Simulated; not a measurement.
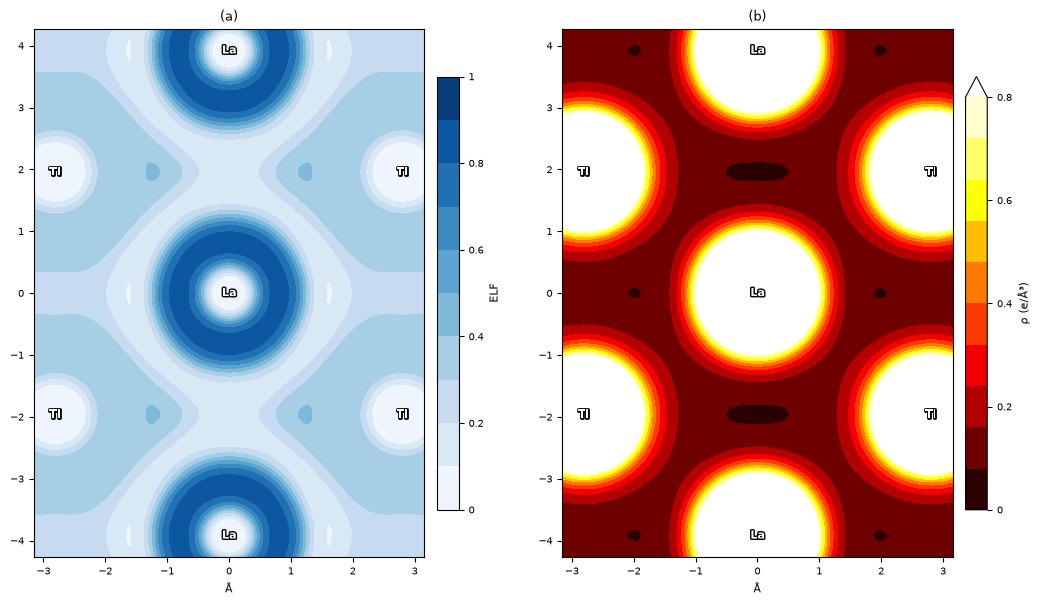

LaTl. (a) electron localisation function; (b) valence electron density on the (010) plane of the conventional cell.

Space group Cmmm; a generated structure, not necessarily the stable one; built by placing these elements on a known structure type; changed on purpose from its base cell (engineering shear strain xy -0.1400, equal normal strain along x and y +0.0825); computed pressure about −5 GPa in this cell.

All numbers below come from an electronic-structure code, DFT PBEsol, scalar-relativistic, plane waves, PAW.

The density is the valence pseudo-density of a PAW calculation; it isn't the true density close to the nuclei.

Q: What do the fields say about this system?

A:
- The section cuts through La and Tl sites.
- La–Tl (3.42 Å): ρ at the midpoint is about 0.13 e/Å³; the ELF is about 0.20 at the midpoint; no shared electron pair shows on this line.
- Between the atoms the lowest density in this plane is 0.08 e/Å³.
- The features right at La lie inside the PAW spheres, where the map follows smoothed inner orbitals and isn't to be read closely.

Time and hardware: the PBEsol single point behind this (2 atoms in its input) took 14 s on 2 threads of Arm Neoverse V1, with a peak memory of 0.56 GiB. The command was `dft run input.yaml --threads 2 --pin off --max-ram 5120MiB --backend cpu --events-out ev --progress --plain --runs-dir out`. The host was shared, and the program was a development build.
